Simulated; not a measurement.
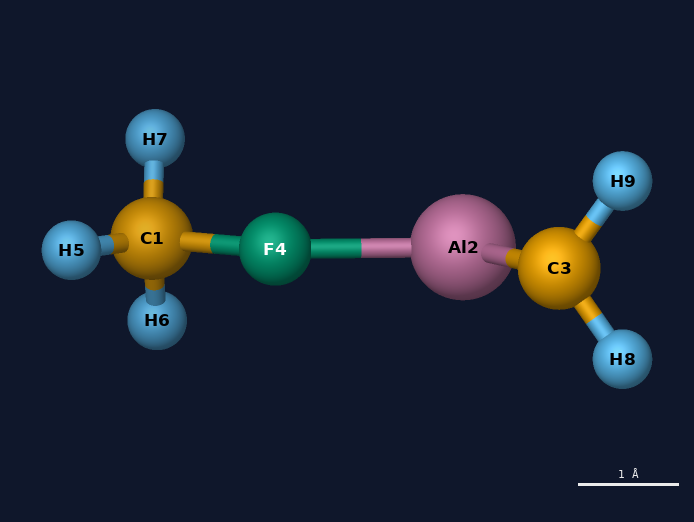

Orthographic view with a scale bar. State: charge +1, singlet. Computed geometry: PBE-D4/def2-SVP optimisation. No frequency run is at hand to confirm it as a minimum.

Reconstruct the coordinates (Å) as seen: x to the right, y up, z towards the viewer, origin at the mean of the atomic positions.

```xyz
9
C2H5AlF
C   -1.92   0.12  -0.93
Al   1.22   0.03  -0.20
C    2.19  -0.18   1.41
F   -0.67   0.01  -0.10
H   -2.73   0.00  -0.19
H   -1.86  -0.71  -1.66
H   -1.88   1.12  -1.39
H    2.83  -1.10   1.42
H    2.83   0.70   1.66
```

Timing: the calculation behind this (9 atoms in its input) needed 17 s on 2 threads of Arm Neoverse V2. The host was shared, so the time is rough. The program was a development build.
